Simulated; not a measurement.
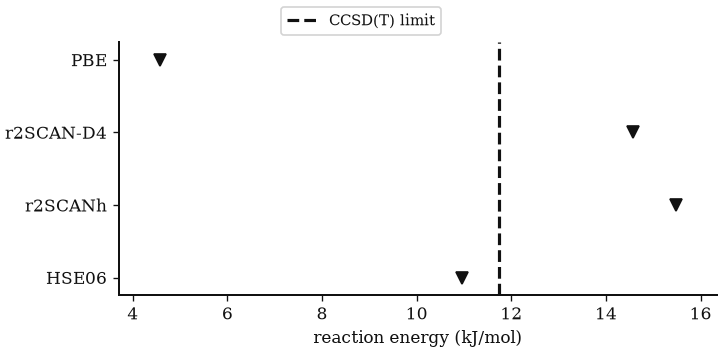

Electronic reaction energy of CH₄FNOZn ([NH2][Zn][O]CF) + H₂S (S) → CH₃FS (FCS) + ZnNH₃O ([NH2][Zn][OH]) (SMILES in brackets) at several levels (functionals in def2-TZVPP unless a basis is named), isolated molecules at PBE0-D4 triple-zeta geometries, minima by their frequencies, no zero-point or thermal terms. The line is frozen-core CCSD(T) at the basis limit (MP2 extrapolated from triple and quadruple zeta, plus CCSD(T) less MP2 in a smaller set). Choice of cores on heavy atoms: Zn/Cu 3s3p. No dispersion term is added to PBE, r2SCANh and HSE06. The limit lies 7.2 kJ/mol from CCSD(T)/def2-TZVPP, so the line itself is uncertain by a part of that.

**What range do the values span, the line included?**

From 4.6 kJ/mol (PBE) to 15.5 kJ/mol (r2SCANh).

**Give the values.**

| level | kJ/mol | less CCSD(T) limit |
| --- | --- | --- |
| PBE | 4.6 | −7.2 |
| r2SCAN-D4 | 14.6 | 2.8 |
| r2SCANh | 15.5 | 3.7 |
| HSE06 | 11.0 | −0.8 |
| CCSD(T) limit | 11.7 | 0.0 |

Caveats: no scalar relativity up to krypton; one conformer of each flexible molecule.
